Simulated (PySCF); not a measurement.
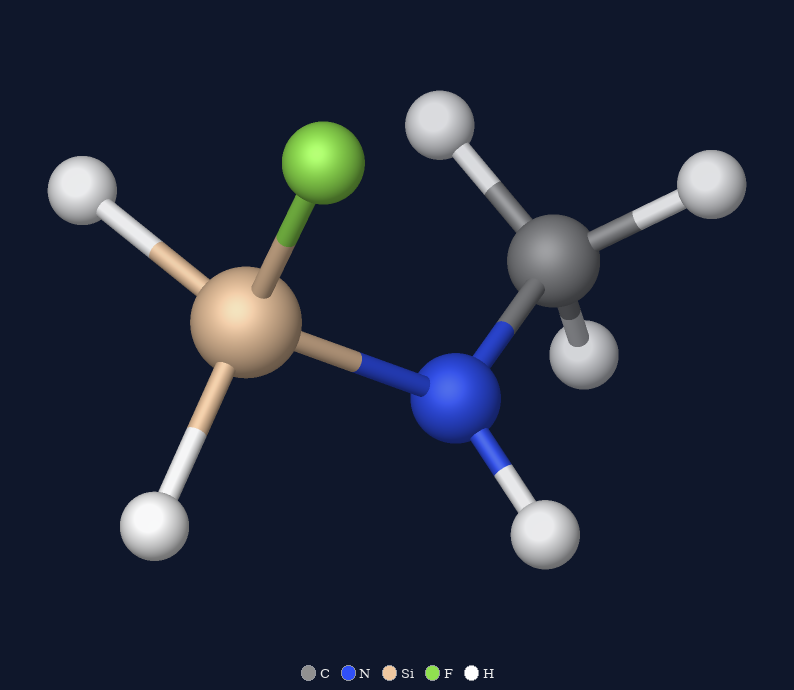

Ball-and-stick drawing of a structure.

Computed geometry: PBE0-D3(BJ)/def2-SVP optimisation. No frequency run is at hand to confirm it as a minimum.

**Count the atoms of each element.**

CH6FNSi, 10 atoms: 1 carbon, 6 hydrogen, 1 fluorine, 1 nitrogen and 1 silicon.

**Name some functional groups or characteristic bonds that it holds.**

Among them: Si–H bond, Si–N bond.

Time and hardware: the PBE0-D3(BJ)/def2-SVP geometry optimisation behind this (10 atoms in its input) took 56 s of wall time on one thread of Arm Neoverse V2, with a peak memory of 0.39 GiB. The host was shared, so the time is rough.
